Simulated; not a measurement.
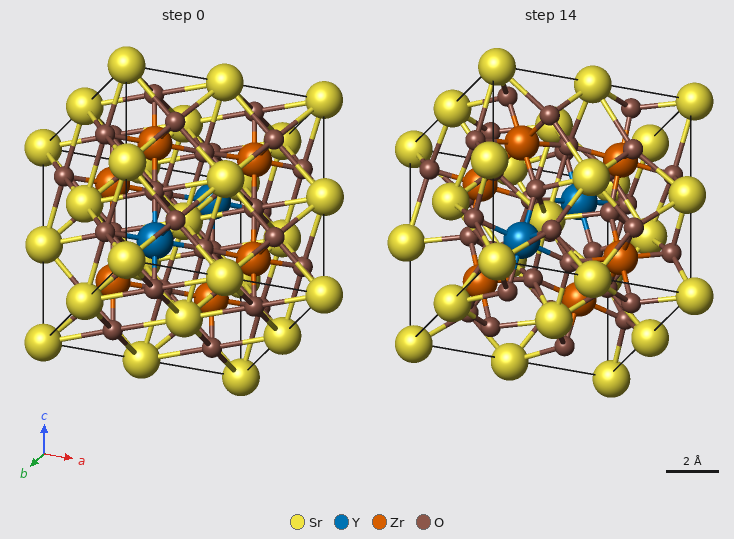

The structure of a defect cell of composition Sr8Y2Zr6O24 before (left) and after (right) a relaxation, at one scale.

A ball-and-stick model of the cell of the calculation, seen from a free direction.

Method: DFT, PBEsol, PAW, plane waves. Settings: plane-wave cutoff 420 eV; k-point mesh 1 × 1 × 1; mesh shifted by (0.25, 0.25, 0.25); collinear spin; atoms relaxed in a fixed cell; force threshold 0.03 eV/Å; at most 80 steps.

Question: What changed between the two?

Answer: The largest moves, 0.56 Å, are those of O atoms. By element the largest moves are O 0.56 Å, Sr 0.25 Å, Zr 0.06 Å, Y 0.02 Å. The lattice vectors keep their values. Some distances before and after: O–Sr 2.906 → 3.593 Å, O–Sr 2.941 → 3.589 Å, O–Sr 2.929 → 3.570 Å, O–Sr 2.875 → 3.514 Å. Among the angles between lasting bonds that change: Y–O–Zr 179.2° → 150.2°, Y–O–Zr 178.3° → 150.0°, Y–O–Zr 179.0° → 151.4°. Over 13 accepted moves (14 points after the start) the energy falls by 4.946 eV per cell of the calculation. Largest force component: 3.7 eV/Å at the start, 0.024 eV/Å at the end. 1 step only repeated the SCF at the same geometry.

Limits of the set-up: the periodic images lie only 8.3 Å apart, so the values are limited by the cell's size.

A run of the PBEsol relaxation behind this (40 atoms in its input) took 2.6 min of wall time on 7 threads of Arm Neoverse V2. Launch command: `dft run in.yaml --threads 7 --pin off --max-ram 13300MiB --runs-dir r --events-out ev --progress --plain`. The host was shared, and the program was a development build.
